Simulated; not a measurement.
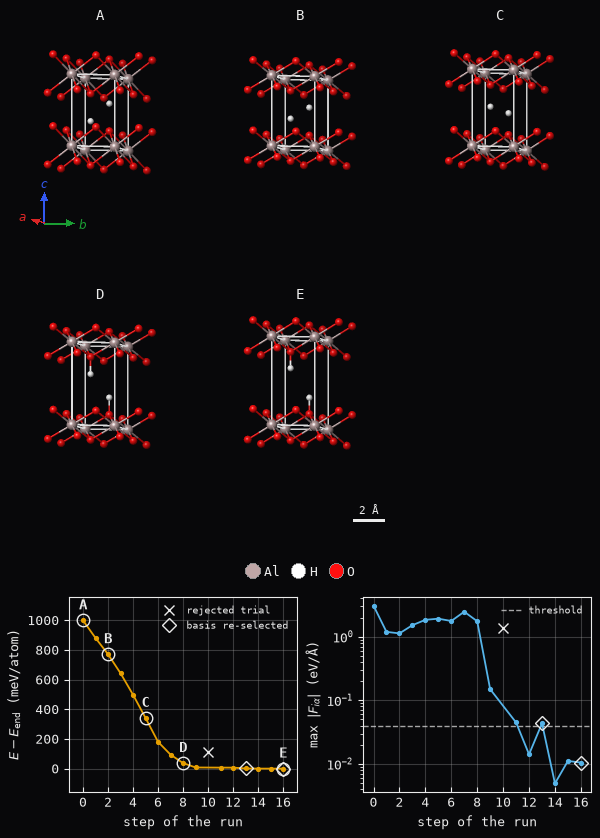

Frames of a relaxation of a crystal of AlH2O2 (built on the CaMg2As2 type) (coarse preliminary run), marked on the history of the run. The picture is a ball-and-stick view of the cell of the calculation, seen from a free direction.

Case: CaMg2As2 type (P-3m1, No. 164).

Level of theory: DFT r2SCAN, scalar-relativistic, plane waves, PAW. (plane-wave cutoff 500 eV; k-point mesh 6 × 6 × 4; occupations gaussian; smearing width 0.1 eV; collinear spin; cell and atoms relaxed; force threshold 0.04 eV/Å; at most 70 steps)

> Describe the path.

The largest moves relative to the cell, 1.71 Å, are those of H atoms. Largest moves by element: H 1.71 Å, O 0.54 Å. Al stays in place. The volume changes by +23.4 %, with a = b 2.892 → 2.890 Å (−0.1 %), c 4.751 → 5.872 Å (+23.6 %). Some distances before and after: H–O 1.822 → 1.080 Å, Al–O 2.051 → 1.913 Å. New bonds form, among them: H–O (1.82 → 1.08 Å). Among the angles between lasting bonds that change: O–Al–O 89.7° → 98.1°, O–Al–O 90.3° → 81.9°, Al–O–Al 89.7° → 98.1°. The space group stays P-3m1 (No. 164). After 13 accepted moves (16 points after the start) the energy has fallen by 999 meV per atom. The largest force component goes from 3.1 to 0.011 eV/Å. Pressure: −7.42 GPa at the start and 0.00 GPa at the end. The line search rejected the trial step at point 10 of the run. At 2 points the geometry stayed and the basis and grid were re-selected for the new cell (energy shift of 5.6 meV per atom at most each time). The program noted that the starting moments weren't kept. The run may lie on a higher electronic state than the lowest, so the end point isn't shown to be the ground-state structure. From step 0 to 2: O atoms move most (0.27 Å), volume −2.4 %, energy −228 meV per atom. From step 2 to 5: H atoms move most (0.62 Å), volume +2.5 %, energy −429 meV per atom. From step 5 to 8: H atoms move most (0.55 Å), volume +14.4 %, energy −304 meV per atom. From step 8 to 16: H atoms move most (0.15 Å), volume +7.9 %, energy −37.4 meV per atom.

```tsv
step	E − E(0), meV/atom	largest force component, eV/Å	pressure, GPa	volume, Å³/atom	note
0	0.00	3.0809	-7.42	6.880	
1	-118.35	1.1921	-11.77	7.205	
2	-228.13	1.1279	7.54	6.713	
3	-356.08	1.5179	8.47	6.777	
4	-501.05	1.8435	7.19	6.828	
5	-657.58	1.9197	7.49	6.881	
6	-818.67	1.7666	9.99	6.965	
7	-904.96	2.4732	12.71	7.267	
8	-961.66	1.7507	5.01	7.870	
9	-991.21	0.1495	2.66	8.208	
10	-886.87	1.3677	-18.51	9.092	rejected
11	-992.21	0.0448	0.37	8.350	
12	-992.31	0.0141	-0.09	8.346	
13	-997.92	0.0434	0.76	8.346	same geometry, new basis
14	-998.86	0.0049	0.30	8.444	
15	-998.92	0.0111	0.01	8.493	
16	-999.01	0.0105	0.00	8.493	same geometry, new basis
```

The r2SCAN cell relaxation behind this (5 atoms in its input) took 2.5 min (wall time) on one thread of Arm Neoverse V2, with a peak memory of 0.45 GiB. The command was `dft run input.yaml --threads 1 --pin off --max-ram 2560MiB --backend cpu --events-out ev --progress --plain --runs-dir out`. The host was shared with other jobs. The program was a development build.
